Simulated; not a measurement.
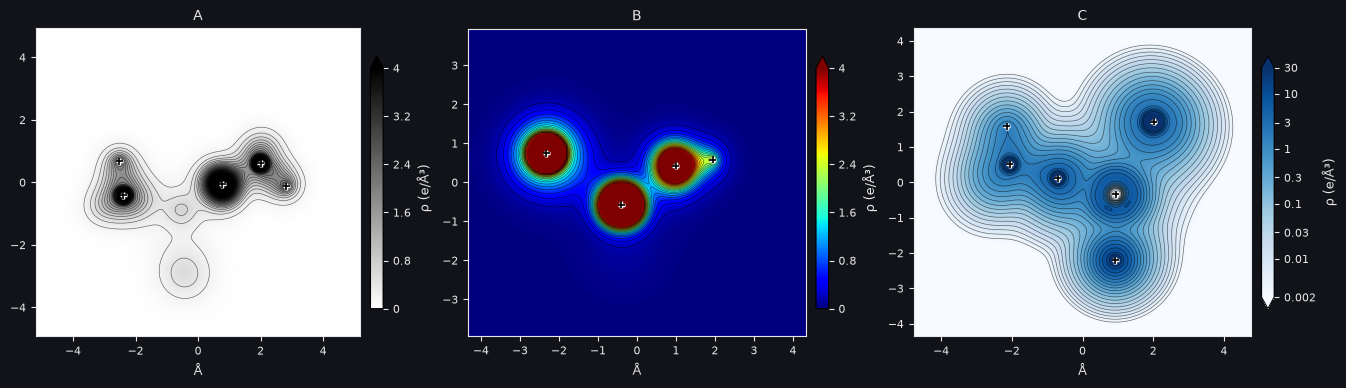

The electron density of 3 systems, each on a plane through atoms (crosses mark nuclei in the plane).

All numbers below come from isolated molecule in a Gaussian basis; Kohn-Sham density functional theory, functional PBE0.

System 1: Br3HOTi, the plane of atoms Ti5, O4 and H6. Geometry: PBE0-D4/def2-SVP.

```tsv
atom	x (Å)	y (Å)	z (Å)
Br	1.9793	-1.5226	0.5024
Br	-1.2247	-1.3856	-1.5725
Br	1.0544	1.6314	-1.4433
O	-0.6462	0.4336	1.1363
Ti	0.2266	-0.1677	-0.2194
H	-1.3473	0.9469	1.5504
```

System 2: C2H6MoOS2, the plane of atoms O4, C1 and H9. Geometry: PBE0-D4/def2-SVP; core potentials replace the inner electrons of Mo.

```xyz
12

C    -0.8306   -0.6023    2.1459
C     0.9025   -0.3176   -2.0025
Mo    0.1512    0.8233   -0.4236
O    -0.0648   -0.2602    1.0296
S     1.5689    2.3552   -0.1251
S    -1.6657    1.6203   -1.1252
H    -0.6536   -1.6625    2.3858
H    -1.9042   -0.4511    1.9460
H    -0.5306    0.0103    3.0113
H     1.0548    0.2963   -2.9023
H     0.1816   -1.1216   -2.2229
H     1.8672   -0.7451   -1.6831
```

System 3: CH3Cl2F2NW (SMILES C[N]=[W]([F])([F])([Cl])[Cl]), the plane of atoms Cl3, W7 and N6. Geometry: PBE0-D4/def2-SVP; core potentials replace the inner electrons of W.

```xyz
10

C     0.4909   -1.7175   -0.0314
Cl   -0.3785    1.7725    2.2161
Cl   -2.5950    1.1903   -0.1071
F     1.3359    2.2272   -0.0627
F    -0.3688    1.7796   -1.8494
N     0.1449   -0.3485   -0.0438
W    -0.2915    1.2952   -0.0391
H     1.2935   -1.9147   -0.7598
H     0.8400   -2.0068    0.9732
H    -0.3882   -2.3286   -0.2931
```

Match each panel to its system.

Answer. Panel A is system 2, C2H6MoOS2: the plane holds C, O and H. C–O (1.40 Å): ρ at the midpoint is about 2.1 e/Å³, with its minimum of 1.7 e/Å³ about 0.5 Å from C. Panel B is system 1, Br3HOTi: the plane holds Br, O, Ti and H. Ti–O (1.72 Å): ρ at the midpoint is about 1.2 e/Å³. Panel C is system 3, CH3Cl2F2NW: the plane holds C, Cl, F, N, W and H. C–N (1.41 Å): the density is about 2 e/Å³ at the midpoint.

Cost: 3 timed runs behind this (inputs of 6 to 12 atoms) needed 6.3 to 9 s of wall time each, on 2 threads of Intel Xeon 6975P-C (Granite Rapids) or Intel Xeon Platinum 8488C (Sapphire Rapids). Launch command: `dft run input.yaml --threads 2 --pin off --max-ram 6090MiB --events-out events.jsonl --progress --plain --runs-dir runs`. The hosts were shared, and the program was a development build.
